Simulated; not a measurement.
# ZnSi3N: a trial structure relaxed, part 2 of 4

The task: take a trial cell of ZnSi3N to zero force and stress.

DFT PBE, scalar-relativistic, plane waves, PAW. The steps go on from the part before.

## (4) Rough relaxation on the coarse mesh

The input, input.yaml:

```yaml
crystal:
  lattice:
    - [4.29311468, 0.0, 0.0]
    - [-2.14655734, 3.71794637, 0.0]
    - [0.0, 0.0, 5.3942837]
  atoms:
    - { symbol: Zn, position: [0.66666667, 0.33333333, 0.0] }
    - { symbol: Si, position: [0.33333333, 0.66666667, 0.5] }
    - { symbol: Si, position: [0.33333333, 0.66666667, 0.0] }
    - { symbol: Si, position: [0.0, 0.0, 0.5] }
    - { symbol: "N", position: [0.66666667, 0.33333333, 0.5] }
basis:
  ecutwfc: 420
kpoints:
  mp_grid: { grid: [6, 6, 4] }
hamiltonian:
  xc: pbe
scf:
  occupations: { method: gaussian, width: 0.1 }
  lower_state_search: "off"
output:
  forces: true
  stress: true
  eigenvalues: true
relax:
  adjacent_minimum: "off"
  f_tol: 0.04
  max_steps: 70
  cell: { stress_tol: 0.4 }
```

Launch:

```console
> dft run input.yaml --threads 1 --pin off --max-ram 2560MiB --backend cpu --events-out ev --progress --plain --runs-dir out
```

The log of the run:

```text
Warning: RAYON_NUM_THREADS=1 ignored (pool sized by the plan → 1); use --threads N
Engine: dft, x86_64-unknown-linux-gnu
Pseudopotentials: kind: paw
Pseudopotential: Zn, paw, valence charge 12, recommended cutoff 420 eV (normal), Zn.paw
Pseudopotential: Si, paw, valence charge 4, recommended cutoff 420 eV (normal), Si.paw
Pseudopotential: N, paw, valence charge 5, recommended cutoff 420 eV (normal), N.paw
Functional definition: PBE
  parameter kappa = 0.804
  parameter beta = 0.06672455060314922
  exchange = pbe_x(kappa = kappa, mu = beta*pi^2/3)
  correlation = pbe_c(beta = beta)
Crystal: 5 atoms, lattice volume = 86.101 Å³
Basis set: ecut = 420 eV, 1657 PW (Γ), exchange–correlation on 60×60×80 points (8 copies of the dense FFT grid, shifted against one another)
Bands: 20, of which v1, the nominal top of the filled ones, is band 15 counted from 1 (14 counted from 0)
Symmetry: 12 space group operations
Space group: P-6m2 (ITA 187), of the structure as read, at distance tolerance 4.4e-5 Å
k-points: 21 of 144 (time reversal used)
Non-local potential: Zn, projectors of the file, l = 0: 2, l = 1: 2, l = 2: 3, l = 3: 1
Non-local potential: Si, projectors of the file, l = 0: 2, l = 1: 2, l = 2: 2
Non-local potential: N, projectors of the file, l = 0: 2, l = 1: 2, l = 2: 1
PAW form: soft (Blöchl's): semilocal exchange-correlation on the pseudo side does not see the compensation charge
PAW one-centre angular grid: Zn, 590 points (default); XC on 64 Gauss nodes
PAW one-centre angular grid: Si, 110 points (default); XC on 64 Gauss nodes
PAW one-centre angular grid: N, 110 points (default); XC on 64 Gauss nodes
Initial density: superposition of atomic densities (neutral atoms: chi_scale 0, normalization atom), corrected by the library's trained network
Initial wavefunctions: pseudopotential atomic-orbital guess
Functional: x = pbe(κ = 0.804, μ = 0.2195149727645171), c = pbe(β = 0.06672455060314922)
SCF iter   1: F=—  HF=-5605.349148 eV  |F-HF|=—  |Δ(HF+E_count)|=         —  Δρ=2.40e-3  dr2=7.76e-3  ethr=1.77e-3  ⟨swp⟩=6.3  Hψ=2191  notcnv=0
preconditioner: auto → Kerker (q_TF=auto, 2.276 Å⁻¹)  [metal: Δε(μ)=0.031 eV  Ē_g=8.249 eV  σ=0.100 eV  W_gap=0.17  n_scr=20 (ndim 8)  ℏωp=21.6 eV  f_vac=0.000  D(μ)=2.31/eV (n_scr^D=20)]
SCF iter   2: F=—  HF=-5605.348832 eV  |F-HF|=—  |Δ(HF+E_count)|=   3.16e-4  Δρ=1.40e-3  dr2=3.17e-3  ethr=2.67e-5  ⟨swp⟩=2.1  Hψ=733  notcnv=0
SCF iter   3: F=—  HF=-5605.348303 eV  |F-HF|=—  |Δ(HF+E_count)|=   5.29e-4  Δρ=5.01e-4  dr2=2.06e-4  ethr=1.09e-5  ⟨swp⟩=2.7  Hψ=664  notcnv=0
SCF iter   4: F=—  HF=-5605.348218 eV  |F-HF|=—  |Δ(HF+E_count)|=   8.55e-5  Δρ=2.61e-4  dr2=7.43e-5  ethr=7.10e-7  ⟨swp⟩=2.0  Hψ=541  notcnv=0
SCF iter   5: F=—  HF=-5605.348198 eV  |F-HF|=—  |Δ(HF+E_count)|=   1.97e-5  Δρ=9.65e-5  dr2=1.19e-5  ethr=2.56e-7  ⟨swp⟩=2.3  Hψ=665  notcnv=0
SCF iter   6: F=—  HF=-5605.348197 eV  |F-HF|=—  |Δ(HF+E_count)|=   1.24e-6  Δρ=4.74e-5  dr2=2.47e-6  ethr=4.10e-8  ⟨swp⟩=2.5  Hψ=644  notcnv=0
SCF iter   7: F=—  HF=-5605.348197 eV  |F-HF|=—  |Δ(HF+E_count)|=   2.80e-7  Δρ=1.35e-5  dr2=2.40e-7  ethr=8.53e-9  ⟨swp⟩=1.5  Hψ=421  notcnv=0
SCF iter   8: F=-5605.348197 eV  HF=-5605.348197 eV  |F-HF|=9.14e-10  |Δ(HF+E_count)|=   4.00e-8  Δρ=3.20e-6  dr2=1.17e-8  ethr=3.45e-10  ⟨swp⟩=7.5  Hψ=1897  notcnv=0
SCF 1 converged in 8 iterations: F = -5605.348197 eV  dr2 = 1.17e-8
relax step   1: F+E_penalty+E_count = -5605.34819706 eV  Δ(F+E_penalty+E_count) = +0.000e0 eV  max|allowed force component| = 1.647e-16 eV/Å  Δτ_max = 0.0000 Å  P = -8.073 GPa  Ω = 86.101 Å³  (8 SCF iters, dr2 threshold 1.00e-7 eV, accepted)
Crystal: 5 atoms, lattice volume = 78.356 Å³
Basis set: ecut = 420 eV, 1499 PW (Γ), exchange–correlation on 60×60×80 points (8 copies of the dense FFT grid, shifted against one another)
Initial density: handed on by an earlier stage of this run
Initial wavefunctions: those handed on with the density
iter 1 solved again at ethr=1.18e-4 eV; its pass at ethr=3.10e-3 eV (dr2=3.43e-2 eV) is discarded
SCF iter   1: F=—  HF=-5605.641260 eV  |F-HF|=—  |Δ(HF+E_count)|=         —  Δρ=5.40e-3  dr2=3.49e-2  ethr=1.18e-4  ⟨swp⟩=1.1  Hψ=2805  notcnv=0
preconditioner: auto → Kerker (q_TF=auto, 2.312 Å⁻¹)  [metal: Δε(μ)=0.040 eV  Ē_g=8.596 eV  σ=0.100 eV  W_gap=0.22  n_scr=20 (ndim 8)  ℏωp=22.6 eV  f_vac=0.000  D(μ)=3.68/eV (n_scr^D=22)]
SCF iter   2: F=—  HF=-5605.634943 eV  |F-HF|=—  |Δ(HF+E_count)|=   6.32e-3  Δρ=2.77e-3  dr2=1.16e-2  ethr=1.18e-4  ⟨swp⟩=2.0  Hψ=595  notcnv=0
SCF iter   3: F=—  HF=-5605.632839 eV  |F-HF|=—  |Δ(HF+E_count)|=   2.10e-3  Δρ=1.99e-3  dr2=2.56e-3  ethr=4.01e-5  ⟨swp⟩=2.1  Hψ=658  notcnv=0
SCF iter   4: F=—  HF=-5605.631653 eV  |F-HF|=—  |Δ(HF+E_count)|=   1.19e-3  Δρ=3.78e-4  dr2=7.44e-5  ethr=8.81e-6  ⟨swp⟩=2.0  Hψ=672  notcnv=0
SCF iter   5: F=—  HF=-5605.631630 eV  |F-HF|=—  |Δ(HF+E_count)|=   2.24e-5  Δρ=8.83e-5  dr2=7.46e-6  ethr=2.56e-7  ⟨swp⟩=2.4  Hψ=869  notcnv=0  defer=1
SCF iter   6: F=—  HF=-5605.631631 eV  |F-HF|=—  |Δ(HF+E_count)|=   7.14e-8  Δρ=2.38e-5  dr2=5.83e-7  ethr=2.57e-8  ⟨swp⟩=2.0  Hψ=617  notcnv=0  defer=1
SCF iter   7: F=-5605.631631 eV  HF=-5605.631631 eV  |F-HF|=1.68e-8  |Δ(HF+E_count)|=   2.38e-7  Δρ=8.93e-6  dr2=1.23e-7  ethr=1.72e-9  ⟨swp⟩=7.6  Hψ=2152  notcnv=0
SCF 2 converged in 7 iterations: F = -5605.631631 eV  dr2 = 1.23e-7
relax step   2: F+E_penalty+E_count = -5605.63163078 eV  Δ(F+E_penalty+E_count) = -2.834e-1 eV  max|allowed force component| = 1.351e-16 eV/Å  Δτ_max = 0.0000 Å  P = -2.791 GPa  Ω = 78.356 Å³  energy of the carried Pulay correction = +7.173e-3 eV  (7 SCF iters, dr2 threshold 5.00e-7 eV, accepted)
Crystal: 5 atoms, lattice volume = 73.412 Å³
Basis set: ecut = 420 eV, 1427 PW (Γ), exchange–correlation on 60×60×80 points (8 copies of the dense FFT grid, shifted against one another)
iter 1 solved again at ethr=2.03e-4 eV; its pass at ethr=3.10e-3 eV (dr2=5.87e-2 eV) is discarded
SCF iter   1: F=—  HF=-5605.709050 eV  |F-HF|=—  |Δ(HF+E_count)|=         —  Δρ=7.54e-3  dr2=5.89e-2  ethr=2.03e-4  ⟨swp⟩=1.2  Hψ=3228  notcnv=0
preconditioner: auto → Kerker (q_TF=auto, 2.337 Å⁻¹)  [metal: Δε(μ)=0.085 eV  Ē_g=8.844 eV  σ=0.100 eV  W_gap=0.42  n_scr=20 (ndim 8)  ℏωp=23.3 eV  f_vac=0.000  D(μ)=3.61/eV (n_scr^D=22)]
SCF iter   2: F=—  HF=-5605.698524 eV  |F-HF|=—  |Δ(HF+E_count)|=   1.05e-2  Δρ=3.94e-3  dr2=1.89e-2  ethr=2.03e-4  ⟨swp⟩=1.5  Hψ=485  notcnv=0
SCF iter   3: F=—  HF=-5605.695281 eV  |F-HF|=—  |Δ(HF+E_count)|=   3.24e-3  Δρ=2.48e-3  dr2=3.53e-3  ethr=6.50e-5  ⟨swp⟩=2.2  Hψ=727  notcnv=0
SCF iter   4: F=—  HF=-5605.693070 eV  |F-HF|=—  |Δ(HF+E_count)|=   2.21e-3  Δρ=5.13e-4  dr2=1.35e-4  ethr=1.22e-5  ⟨swp⟩=3.2  Hψ=857  notcnv=0
SCF iter   5: F=—  HF=-5605.693070 eV  |F-HF|=—  |Δ(HF+E_count)|=   5.07e-7  Δρ=1.75e-4  dr2=2.90e-5  ethr=4.64e-7  ⟨swp⟩=2.7  Hψ=886  notcnv=0
SCF iter   6: F=—  HF=-5605.693062 eV  |F-HF|=—  |Δ(HF+E_count)|=   8.03e-6  Δρ=3.64e-5  dr2=1.13e-6  ethr=1.00e-7  ⟨swp⟩=2.2  Hψ=668  notcnv=0
SCF iter   7: F=-5605.693062 eV  HF=-5605.693063 eV  |F-HF|=1.79e-7  |Δ(HF+E_count)|=   6.89e-7  Δρ=1.20e-5  dr2=2.61e-7  ethr=1.72e-9  ⟨swp⟩=9.2  Hψ=2598  notcnv=0
SCF 3 converged in 7 iterations: F = -5605.693062 eV  dr2 = 2.61e-7
relax step   3: F+E_penalty+E_count = -5605.69306245 eV  Δ(F+E_penalty+E_count) = -6.143e-2 eV  max|allowed force component| = 4.775e-16 eV/Å  Δτ_max = 0.0000 Å  P = +1.665 GPa  Ω = 73.412 Å³  energy of the carried Pulay correction = +1.222e-2 eV  (7 SCF iters, dr2 threshold 5.00e-7 eV, accepted)
Crystal: 5 atoms, lattice volume = 73.527 Å³
iter 1 solved again at ethr=1.44e-5 eV; its pass at ethr=3.10e-3 eV (dr2=4.17e-3 eV) is discarded
SCF iter   1: F=—  HF=-5605.705241 eV  |F-HF|=—  |Δ(HF+E_count)|=         —  Δρ=2.22e-3  dr2=4.07e-3  ethr=1.44e-5  ⟨swp⟩=2.0  Hψ=2993  notcnv=0
preconditioner: auto → Kerker (q_TF=auto, 2.336 Å⁻¹)  [metal: Δε(μ)=0.023 eV  Ē_g=8.889 eV  σ=0.100 eV  W_gap=0.13  n_scr=20 (ndim 8)  ℏωp=23.3 eV  f_vac=0.000  D(μ)=3.10/eV (n_scr^D=22)]
SCF iter   2: F=—  HF=-5605.704497 eV  |F-HF|=—  |Δ(HF+E_count)|=   7.44e-4  Δρ=1.30e-3  dr2=1.56e-3  ethr=1.40e-5  ⟨swp⟩=1.0  Hψ=420  notcnv=0
SCF iter   3: F=—  HF=-5605.704112 eV  |F-HF|=—  |Δ(HF+E_count)|=   3.85e-4  Δρ=2.01e-4  dr2=2.06e-5  ethr=5.38e-6  ⟨swp⟩=2.3  Hψ=683  notcnv=0
SCF iter   4: F=—  HF=-5605.704072 eV  |F-HF|=—  |Δ(HF+E_count)|=   4.05e-5  Δρ=8.93e-5  dr2=3.17e-6  ethr=7.09e-8  ⟨swp⟩=3.5  Hψ=853  notcnv=0
SCF iter   5: F=—  HF=-5605.704071 eV  |F-HF|=—  |Δ(HF+E_count)|=   6.14e-7  Δρ=2.43e-5  dr2=5.92e-7  ethr=1.09e-8  ⟨swp⟩=2.8  Hψ=834  notcnv=0
SCF iter   6: F=-5605.704071 eV  HF=-5605.704071 eV  |F-HF|=4.39e-8  |Δ(HF+E_count)|=   1.82e-8  Δρ=8.97e-6  dr2=5.94e-8  ethr=1.72e-9  ⟨swp⟩=7.9  Hψ=2408  notcnv=0
SCF 4 converged in 6 iterations: F = -5605.704071 eV  dr2 = 5.94e-8
relax step   4: F+E_penalty+E_count = -5605.70407119 eV  Δ(F+E_penalty+E_count) = -1.101e-2 eV  max|allowed force component| = 6.488e-16 eV/Å  Δτ_max = 0.0000 Å  P = +1.197 GPa  Ω = 73.527 Å³  energy of the carried Pulay correction = +1.219e-2 eV  (6 SCF iters, dr2 threshold 5.00e-7 eV, accepted)
Crystal: 5 atoms, lattice volume = 74.431 Å³
Basis set: ecut = 420 eV, 1463 PW (Γ), exchange–correlation on 60×60×80 points (8 copies of the dense FFT grid, shifted against one another)
iter 1 solved again at ethr=4.40e-6 eV; its pass at ethr=3.10e-3 eV (dr2=1.28e-3 eV) is discarded
SCF iter   1: F=—  HF=-5605.707590 eV  |F-HF|=—  |Δ(HF+E_count)|=         —  Δρ=1.24e-3  dr2=1.04e-3  ethr=4.40e-6  ⟨swp⟩=3.0  Hψ=3103  notcnv=0
preconditioner: auto → Kerker (q_TF=auto, 2.332 Å⁻¹)  [metal: Δε(μ)=0.029 eV  Ē_g=8.834 eV  σ=0.100 eV  W_gap=0.16  n_scr=20 (ndim 8)  ℏωp=23.2 eV  f_vac=0.000  D(μ)=2.64/eV (n_scr^D=20)]
SCF iter   2: F=—  HF=-5605.707390 eV  |F-HF|=—  |Δ(HF+E_count)|=   2.00e-4  Δρ=6.49e-4  dr2=3.57e-4  ethr=3.58e-6  ⟨swp⟩=2.3  Hψ=529  notcnv=0
SCF iter   3: F=—  HF=-5605.707296 eV  |F-HF|=—  |Δ(HF+E_count)|=   9.44e-5  Δρ=3.67e-4  dr2=6.13e-5  ethr=1.23e-6  ⟨swp⟩=2.2  Hψ=701  notcnv=0
SCF iter   4: F=—  HF=-5605.707256 eV  |F-HF|=—  |Δ(HF+E_count)|=   3.99e-5  Δρ=6.40e-5  dr2=1.98e-6  ethr=2.11e-7  ⟨swp⟩=3.5  Hψ=876  notcnv=0
iter 5 did not close the SCF: its close was put off for the readings that it lacked (scf_convergence_deferred on its scf_iter line)
SCF iter   5: F=-5605.707256 eV  HF=-5605.707256 eV  |F-HF|=2.17e-7  |Δ(HF+E_count)|=   4.64e-7  Δρ=2.36e-5  dr2=4.58e-7  ethr=6.82e-9  ⟨swp⟩=2.3  Hψ=684  notcnv=0
SCF iter   6: F=-5605.707256 eV  HF=-5605.707256 eV  |F-HF|=2.79e-9  |Δ(HF+E_count)|=   8.87e-8  Δρ=4.73e-6  dr2=1.73e-8  ethr=1.58e-9  ⟨swp⟩=5.4  Hψ=2604  notcnv=0
SCF 5 converged in 6 iterations: F = -5605.707256 eV  dr2 = 1.73e-8
relax step   5: F+E_penalty+E_count = -5605.70725613 eV  Δ(F+E_penalty+E_count) = -3.185e-3 eV  max|allowed force component| = 1.230e-16 eV/Å  Δτ_max = 0.0000 Å  P = -0.092 GPa  Ω = 74.431 Å³  energy of the carried Pulay correction = +1.133e-2 eV  (6 SCF iters, dr2 threshold 5.00e-7 eV, accepted)
Basis set: ecut = 420 eV, 1463 PW (Γ), exchange–correlation on 60×60×72 points (8 copies of the dense FFT grid, shifted against one another)
Initial wavefunctions: pseudopotential atomic-orbital guess (no wavefunctions were taken with the density)
iter 1 solved again at ethr=3.17e-7 eV; its pass at ethr=3.10e-3 eV (dr2=9.18e-5 eV) is discarded
SCF iter   1: F=—  HF=-5605.702011 eV  |F-HF|=—  |Δ(HF+E_count)|=         —  Δρ=2.76e-4  dr2=1.19e-5  ethr=3.17e-7  ⟨swp⟩=3.0  Hψ=3337  notcnv=0
preconditioner: auto → Kerker (q_TF=auto, 2.332 Å⁻¹)  [metal: Δε(μ)=0.027 eV  Ē_g=8.827 eV  σ=0.100 eV  W_gap=0.15  n_scr=20 (ndim 8)  ℏωp=23.2 eV  f_vac=0.000  D(μ)=2.64/eV (n_scr^D=20)]
SCF iter   2: F=—  HF=-5605.702008 eV  |F-HF|=—  |Δ(HF+E_count)|=   2.95e-6  Δρ=2.10e-4  dr2=1.23e-5  ethr=4.09e-8  ⟨swp⟩=2.0  Hψ=685  notcnv=0
SCF iter   3: F=—  HF=-5605.702014 eV  |F-HF|=—  |Δ(HF+E_count)|=   5.33e-6  Δρ=5.30e-5  dr2=4.80e-7  ethr=4.09e-8  ⟨swp⟩=2.0  Hψ=544  notcnv=0
SCF iter   4: F=—  HF=-5605.702014 eV  |F-HF|=—  |Δ(HF+E_count)|=   6.16e-7  Δρ=7.85e-6  dr2=4.82e-8  ethr=1.66e-9  ⟨swp⟩=2.0  Hψ=726  notcnv=0
SCF iter   5: F=—  HF=-5605.702014 eV  |F-HF|=—  |Δ(HF+E_count)|=   4.80e-8  Δρ=2.48e-6  dr2=1.72e-9  ethr=1.66e-10  ⟨swp⟩=2.3  Hψ=656  notcnv=0
SCF iter   6: F=-5605.702014 eV  HF=-5605.702014 eV  |F-HF|=3.73e-11  |Δ(HF+E_count)|=   4.45e-9  Δρ=3.97e-7  dr2=7.49e-11  ethr=5.93e-12  ⟨swp⟩=4.1  Hψ=1381  notcnv=0
SCF 6 converged in 6 iterations: F = -5605.702014 eV  dr2 = 7.49e-11
relax step   6: F+E_penalty+E_count = -5605.70201440 eV  Δ(F+E_penalty+E_count) = +5.242e-3 eV  max|allowed force component| = 1.055e-16 eV/Å  Δτ_max = 0.0000 Å  P = -0.202 GPa  Ω = 74.431 Å³  stress off target by 3.20e-1 GPa  SCF on the basis re-selected at this cell (its energy is not comparable with the rows above)  (6 SCF iters)
basis re-selected at this cell: Δ(F+E_penalty+E_count) = +5.242e-3 eV, ΔP = -0.110 GPa vs the last step (what re-selecting the basis moved, of the pressure what is left beyond the Pulay correction that the steps carried, after the strain that the cell walked since its last selection, with what the two solves' SCF thresholds leave and, on support functions, any second-order correction that the steps lacked; it is no measure of the basis error at this ecutwfc). The dense FFT grid was sized anew with the basis: this SCF ran on 30×30×36 points, the steps before it on 30×30×40, so part of this shift can come from that change (see relax.cell in the input reference). This SCF's stress stands 3.20e-1 GPa from its target on what of the cell is left free (relax.cell.stress_tol is 4.00e-1 GPa) and its largest allowed force component is 1.05e-16 eV/Å (relax.f_tol is 4.00e-2 eV/Å): within both
SCF converged after 6 iterations
Free energy (F): -5605.702014 eV
Harris-Foulkes:  -5605.702014 eV  (|F-HF|=3.73e-11)
Internal energy: -5605.688838 eV  (E = F + TS)
E sigma→0 (E₀):  -5605.695426 eV
Entropy (-TS):   -0.013177 eV (-2.635 meV/atom)
Fermi energy:    8.451570 eV
--- Per-component energies (eV) ---
  E_band       = 71.306887
  E_kinetic    = 374.312372
  E_local      = -2206.528444  (includes V_loc(G=0)·N_el)
  E_nonlocal   = 734.547266
  E_hartree    = 925.545313
  E_xc         = -362.190585
  E_vxc        = -267.535509  (∫ρ·V_xc dr)
  E_paw        = -3487.043389  (= ΣΔE_a)
  E_vpaw       = -414.579231  (= ΣTr[D̂ρ^β])
  E_aug_tail   = -0.000310  (compensation charges beyond the density's cutoff)
  E_ewald      = -1584.331061
  E_smearing   = -0.013177  (= −TS)
  E_closure    = -0.000000  (closes the sum)
  Σ components = -5605.702014   (vs F -5605.702014, Δ=0.00e0)
--- Forces (eV/Å), atoms counted from 1 ---
  atom   1  Zn     0.00000000    -0.00000000     0.00000000
  atom   2  Si     0.00000000     0.00000000     0.00000000
  atom   3  Si     0.00000000     0.00000000     0.00000000
  atom   4  Si    -0.00000000    -0.00000000    -0.00000000
  atom   5  N     -0.00000000    -0.00000000     0.00000000
  max |Σ_I F_I| component: 6.01e-17 eV/Å
--- Stress (GPa, compression-positive) ---
       -0.320238      -0.000000       0.000000
        0.000000      -0.320238      -0.000000
        0.000000      -0.000000       0.034957
  P = ⅓ Tr σ = -0.2018 GPa (-2.018 kbar)
--- Band table (eV; the first three rows and the last of 21) ---
  k-point 0: bands = ["-6.6445", "-1.2817", "1.3147", "1.3147", "1.6713", "1.6713", "1.8732", "2.4852", "2.7023", "4.4083", "4.4083", "5.8565", "5.8565", "6.4800", "7.6037", "10.0958", "10.0958", "11.3995", "12.8139", "13.8995"]
  k-point 1: bands = ["-6.5448", "-1.3351", "0.7727", "1.3253", "1.3253", "1.6316", "1.6316", "1.6948", "4.5620", "4.5620", "5.0728", "5.9622", "5.9622", "6.9746", "7.4487", "9.3769", "9.3769", "10.7045", "12.7643", "12.7643"]
  k-point 2: bands = ["-6.4361", "-1.4884", "0.3188", "1.3360", "1.3360", "1.4432", "1.5939", "1.5939", "4.7249", "4.7249", "6.0950", "6.0950", "6.2686", "6.8024", "8.7645", "8.7645", "9.3207", "10.2419", "10.8366", "12.2091"]
  k-point 20: bands = ["-5.4296", "-1.1531", "-0.5878", "-0.0728", "1.4636", "1.4775", "1.8080", "1.8084", "2.0487", "2.7558", "4.4858", "6.5357", "6.9196", "7.8366", "8.9066", "11.3661", "11.3867", "12.0836", "13.9799", "14.1085"]
--- Relaxed structure (5 steps of the walk, 5 accepted, 1 SCFs on fresh bases) ---
  F+E_penalty+E_count = -5605.70201440 eV   max|allowed force component| = 1.055e-16 eV/Å   (the final SCF, on the basis selected at the relaxed cell)
  cell:  # Å, volume = 74.4306 Å³
    - [4.221327090695458, 0.0, 9.740399102122112e-18]
    - [-2.110663545347729, 3.6557764982257237, -4.870199551061055e-18]
    - [1.2238777683439699e-17, 9.41089935832948e-34, 4.823061898486778]
  atoms:
    - { symbol: Zn, position: [0.6666666666666666, 0.3333333333333333, -5.7777898331617076e-34] }
    - { symbol: Si, position: [0.3333333333333333, 0.6666666666666666, 0.5000000000000001] }
    - { symbol: Si, position: [0.3333333333333333, 0.6666666666666666, -3.902925820648741e-34] }
    - { symbol: Si, position: [-2.1185229388259594e-33, 7.839203933552556e-34, 0.5000000000000001] }
    - { symbol: N, position: [0.6666666666666666, 0.3333333333333333, 0.5000000000000001] }
```

Wall time 32 s (1 thread of Intel Xeon at 2.70GHz, shared host); peak memory 0.37 GiB.

Step by step:

```csv
step,E - E(step 1) (eV/cell),largest force component (eV/Å),pressure (GPa),volume (Å³)
1,0.0000,0.0000,-8.07,86.10
2,-0.2834,0.0000,-2.79,78.36
3,-0.3449,0.0000,1.67,73.41
4,-0.3559,0.0000,1.20,73.53
5,-0.3591,0.0000,-0.09,74.43
6,-0.3538,0.0000,-0.20,74.43
```

Step 1 is the start. Step 6 repeats the geometry before it on a plane-wave basis chosen anew for that cell, so its energy need not be comparable with the rows above.

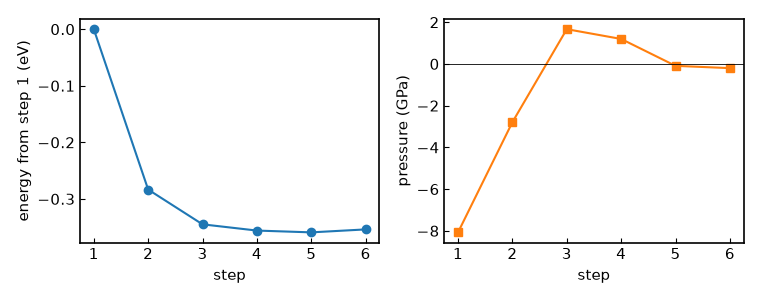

Energy and pressure along the relaxation.

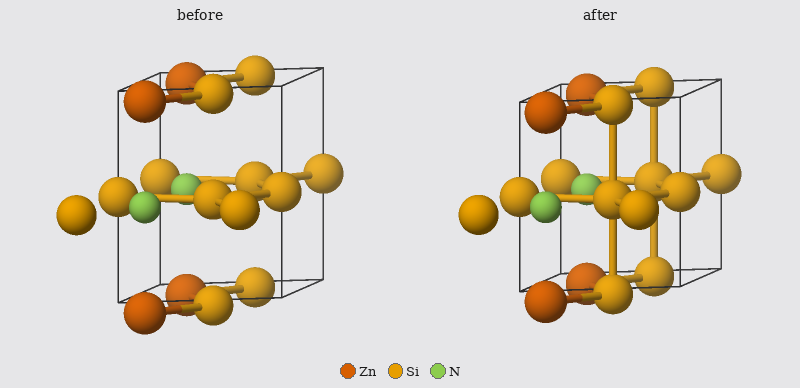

The structure before (left) and after (right) the relaxation, drawn at the same scale.

|  | before | after | change |
| --- | --- | --- | --- |
| a (Å) | 4.293 | 4.221 | -1.7 % |
| b (Å) | 4.293 | 4.221 | -1.7 % |
| c (Å) | 5.394 | 4.823 | -10.6 % |
| volume (Å³/atom) | 17.22 | 14.89 | -13.6 % |
| shortest distance (Å) | 2.479 | 2.412 | -2.7 % |
| space group (0.01 Å) | P-6m2 | P-6m2 | same |

The run keeps the 12 symmetry operations of the start, so it could not have lowered the symmetry.

[end of part 2 of 4]
